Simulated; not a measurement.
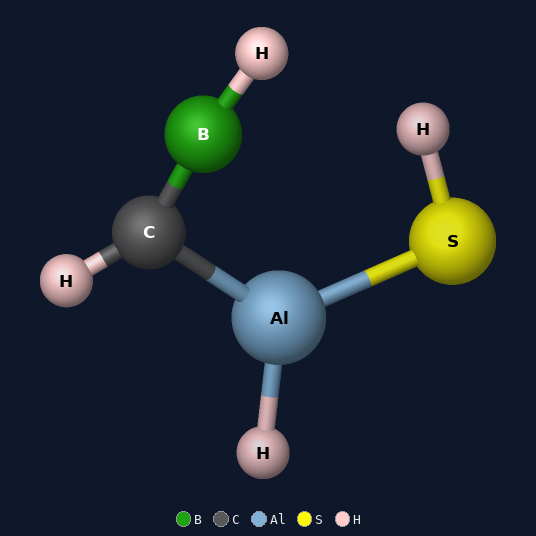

Computed geometry: PBE0-D4/def2-TZVP optimisation. No frequency run is at hand to confirm it as a minimum. Method: RKS PBE0-D4/def2-TZVPP.

**Estimate the HOMO energy (Kohn–Sham orbital).**

−7.31 eV.

**What is the dispersion correction?**

−15.2 kJ/mol.

**Estimate the LUMO energy (Kohn–Sham orbital).**

−1.44 eV.

Timing: the PBE0-D4/def2-TZVPP run behind this (8 atoms in its input) took 3.7 s on 2 threads of Arm Neoverse V1. The host was shared with other jobs. The program was a development build.
